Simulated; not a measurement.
# H2: geometry relaxation

System: H2.
Method: RKS wB97M-V/def2-SVPD.

Figures and captions count atoms from 1; the log counts them from 0 in places.

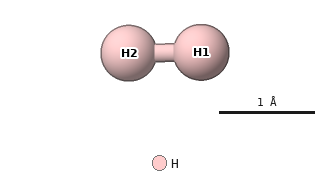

The starting structure (ball-and-stick view, seen on its broad side; atoms are numbered from 1 in the order of the input). Bond lengths as drawn: H–H 0.77 Å.

## The input
```yaml
crystal:
  periodic: [false, false, false]
  atoms:
    - { symbol: H, position_ang: [0.0, 0.0, -0.02378] }
    - { symbol: H, position_ang: [0.0, 0.0, 0.74378] }
basis:
  gaussian: { orbitals: def2-SVPD }
hamiltonian:
  xc: { name: wB97M-V }
output:
  forces: true
relax:
  f_tol: 0.003
  max_steps: 120
```

Machine: 1 thread of Intel Xeon (Sapphire Rapids), 64 GiB of memory available, shared host.

Launched with:
```bash
dft run input.yaml --threads 1 --pin off --max-ram 2560MiB --backend cpu --events-out ev --progress --plain --runs-dir out
```

## The program's output
```
The last accepted step is kept in [file] (removed where the run ends without a failure and the disk answers)
Engine: dft, x86_64-unknown-linux-gnu
Functional definition: wB97M-V
  parameter omega = 0.3/bohr
  parameter cx = 0.15
  parameter cx01 = 1.007
  parameter cx10 = 0.259
  parameter css00 = 0.443
  parameter css04 = -1.437
  parameter css10 = -4.535
  parameter css20 = -3.390
  parameter css43 = 4.278
  parameter cos00 = 1.000
  parameter cos10 = 1.358
  parameter cos20 = 2.924
  parameter cos21 = -8.812
  parameter cos60 = -1.390
  parameter cos61 = 9.142
  parameter b = 6.0
  parameter c = 0.01
  gx(w, u) = 1 - cx + cx01*u + cx10*w
  gss(w, u) = css00 + css04*u^4 + css10*w + css20*w^2 + css43*w^4*u^3
  gos(w, u) = cos00 + cos10*w + (cos20 + cos21*u)*w^2 + (cos60 + cos61*u)*w^6
  exchange = spin_sum(e_x_unif_sr(omega)*gx(b97_w, b97_u_x)) + cx*exact_x_sr(omega) + exact_x_lr(omega)
  correlation = spin_sum(e_c_pw_mod_same_spin*gss(b97_w, b97_u_same))
      + integral(e_c_pw_mod_opposite_spin*gos(b97_w_opposite, b97_u_opposite)) + vv10(b, c)
128 factors; their error is unknown
74 factors; integrals over basis functions are off by at most 5.0e-6 eV
mean field evaluation 1: about -31.3918 eV, gradient 2.4e0 eV
mean field evaluation 2: about -31.4035 eV, gradient 2.3e-1 eV
mean field evaluation 4: about -31.4004 eV, gradient 3.6e-2 eV
mean field evaluation 8: about -31.4005 eV, gradient 7.4e-5 eV
mean field -31.40045354 eV, -1.1539453835 hartree, gradient 7.4e-5 eV, S^2 0.000000; 0 other end points of the search recorded, 0 dependent functions left out
the calculation of the forces begins
reference -31.40047375 eV, -1.1539461261 hartree; 1, 1 occupied and 15, 15 virtual orbitals, 128 factors
relax step   1: F+E_penalty+E_count = -31.40045354 eV  Δ(F+E_penalty+E_count) = +0.000e0 eV  max|allowed force component| = 3.433e-1 eV/Å  Δτ_max = 0.0000 Å  (16 SCF iters, accepted)
these checks for a lower state are left out or cut short: starts, cluster_reference, orbital_swaps, neighbouring_geometries, increment
128 factors; their error is unknown
74 factors; integrals over basis functions are off by at most 5.0e-6 eV
mean field -31.40217169 eV, -1.1540085245 hartree, gradient 6.2e-5 eV, S^2 0.000000; 0 other end points of the search recorded, 0 dependent functions left out
the calculation of the forces begins
reference -31.40219189 eV, -1.1540092667 hartree; 1, 1 occupied and 15, 15 virtual orbitals, 128 factors
relax step   2: F+E_penalty+E_count = -31.40217169 eV  Δ(F+E_penalty+E_count) = -1.718e-3 eV  max|allowed force component| = 1.642e-2 eV/Å  Δτ_max = 0.0052 Å  (16 SCF iters, accepted)
these checks for a lower state are left out or cut short: starts, cluster_reference, orbital_swaps, neighbouring_geometries, increment
128 factors; their error is unknown
74 factors; integrals over basis functions are off by at most 5.0e-6 eV
mean field evaluation 16: about -31.4055 eV, gradient 2.5e-2 eV
mean field -31.40217546 eV, -1.1540086631 hartree, gradient 4.9e-6 eV, S^2 0.000000; 0 other end points of the search recorded, 0 dependent functions left out
the calculation of the forces begins
reference -31.40219566 eV, -1.1540094053 hartree; 1, 1 occupied and 15, 15 virtual orbitals, 128 factors
relax step   3: F+E_penalty+E_count = -31.40217546 eV  Δ(F+E_penalty+E_count) = -3.773e-6 eV  max|allowed force component| = 4.905e-5 eV/Å  Δτ_max = 0.0002 Å  (12 SCF iters, accepted)
```

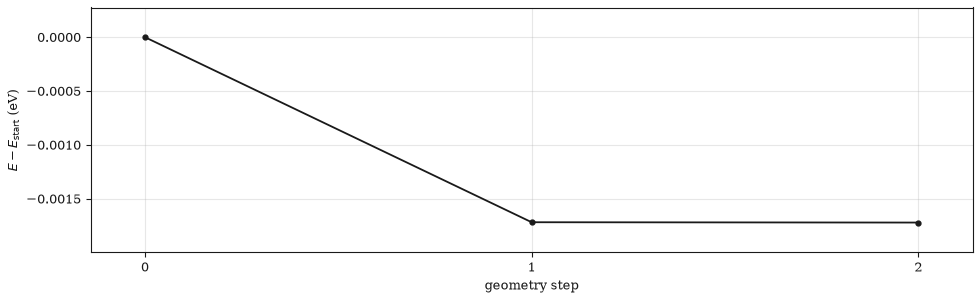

Progress of the relaxation, step by step (the first geometry is step 0 here and step 1 in the log). The energy falls by 0.002 eV in 2 geometry steps. The largest force component goes from 0.34 to under 0.0001 eV/Å. The largest moves after the best rigid fit, 0.005 Å, are those of H1 and H2. Among the contacts that change: H1–H2 0.768 → 0.758 Å. (Atoms are counted from 1 in the order of the input.)

```
128 factors; their error is unknown
74 factors; integrals over basis functions are off by at most 5.0e-6 eV
mean field -31.40217546 eV, -1.1540086631 hartree, gradient 4.9e-6 eV, S^2 0.000000; 1 other end points of the search recorded, 0 dependent functions left out
the calculation of the forces begins
reference -31.40219566 eV, -1.1540094053 hartree; 1, 1 occupied and 15, 15 virtual orbitals, 128 factors
Total energy: -31.40219566 eV, -1.1540094053 hartree
Atom 0 at    -0.000000    -0.000000    -0.018816 Å, force     0.000000    -0.000000     0.000049 eV/Å
Atom 1 at     0.000000     0.000000     0.738816 Å, force    -0.000000    -0.000000    -0.000049 eV/Å
Dipole moment:    -0.000000    -0.000000     0.000000 e Å
```

## Trajectory as extended XYZ (Å, eV, eV/Å), 3 frames, from step=1 to step=3
```
2
Properties=species:S:1:pos:R:3:forces:R:3 step=1 energy=-31.40045
H     0.0000    0.0000   -0.0238    0.0000   0.0000   0.3433
H     0.0000    0.0000    0.7438    0.0000   0.0000  -0.3433
2
Properties=species:S:1:pos:R:3:forces:R:3 step=2 energy=-31.40217
H     0.0000    0.0000   -0.0186    0.0000   0.0000  -0.0164
H     0.0000    0.0000    0.7386    0.0000   0.0000   0.0164
2
Properties=species:S:1:pos:R:3:forces:R:3 step=3 energy=-31.40217
H     0.0000    0.0000   -0.0188    0.0000   0.0000   0.0000
H     0.0000    0.0000    0.7388    0.0000   0.0000   0.0000
```

## Key numbers

```json
{"quantity": "outcome", "value": "converged"}
{"quantity": "total energy", "value": "−31.4022 eV"}
{"quantity": "mean-field energy", "value": "−31.4022 eV"}
{"quantity": "largest force (length of the vector) at the end", "value": "under 0.001 eV/Å"}
{"quantity": "wall time", "value": "0.61 s"}
{"quantity": "peak memory", "value": "0.095 GiB"}
```
